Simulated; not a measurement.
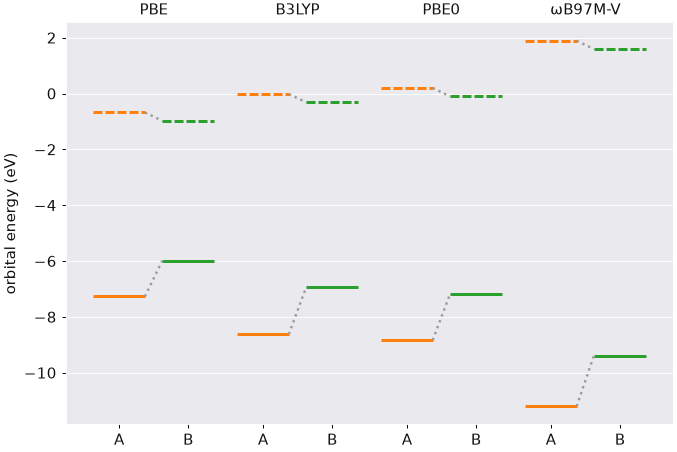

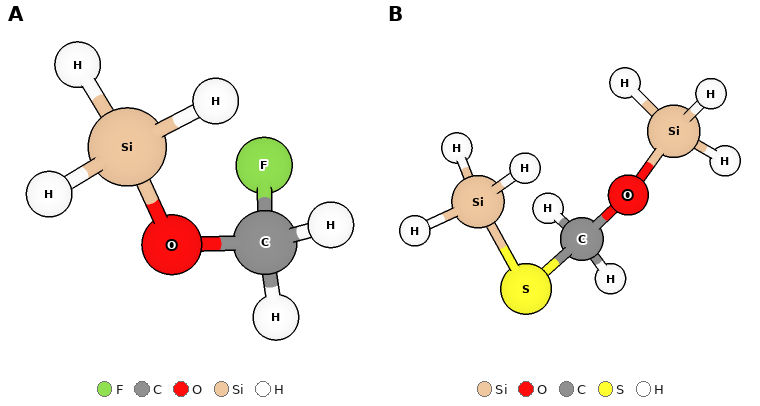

One change: A, CH₅FOSi (SMILES FCO[SiH3]), becomes B, CH₈OSSi₂ (SMILES [SiH3]OCS[SiH3]). F on C is replaced by SiH₃S (bound through S). HOMO (solid) and LUMO (dashed) computed in def2-TZVPP at PBE0-D4/def2-TZVP geometries, both minima by their frequencies, gas phase. Empty levels above zero depend strongly on the basis.

### What does the change do to HOMO and LUMO?

PBE: the HOMO rises by 1.28 eV, the LUMO falls by 0.30 eV, and the separation goes from 6.59 to 5.01 eV. B3LYP: the HOMO rises by 1.67 eV, the LUMO falls by 0.29 eV, and the separation goes from 8.60 to 6.63 eV. PBE0: the HOMO rises by 1.65 eV, the LUMO falls by 0.31 eV, and the separation goes from 9.03 to 7.08 eV. ωB97M-V: the HOMO rises by 1.81 eV, the LUMO falls by 0.30 eV, and the separation goes from 13.09 to 10.98 eV.

### Do the functionals agree on the effect?

They agree on the direction for both levels; the HOMO shift lies between 1.28 and 1.81 eV and the LUMO shift between −0.31 and −0.29 eV, while the separations themselves differ by up to 6.5 eV between functionals.

Known limits of this run: one conformer of each flexible molecule.
